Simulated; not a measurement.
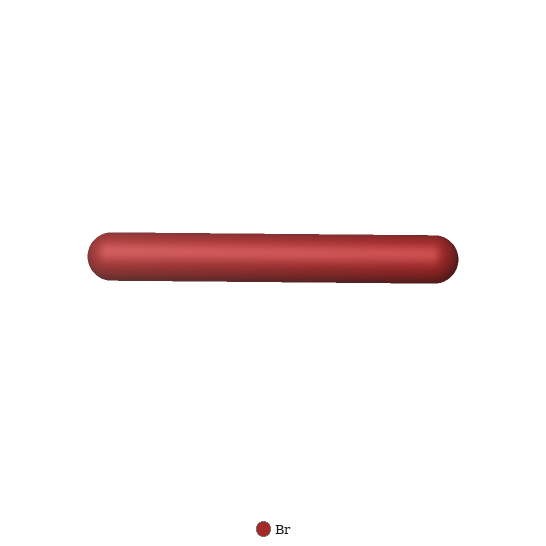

The geometry was computed by an optimisation with PBE0-D4/def2-TZVPD. No frequency run is at hand to confirm it as a minimum. Method: RKS PBE0-D4/def2-TZVPPD.

Computed properties:

The species is Br2.
- HOMO energy (Kohn–Sham orbital): −8.13 eV
- LUMO energy (Kohn–Sham orbital): −3.57 eV
- HOMO–LUMO gap: 4.56 eV

Run time: the PBE0-D4/def2-TZVPPD run behind this (2 atoms in its input) needed 1.4 s of wall time on 4 threads of Arm Neoverse N1. The host was shared, so the time is rough. The program was a development build.
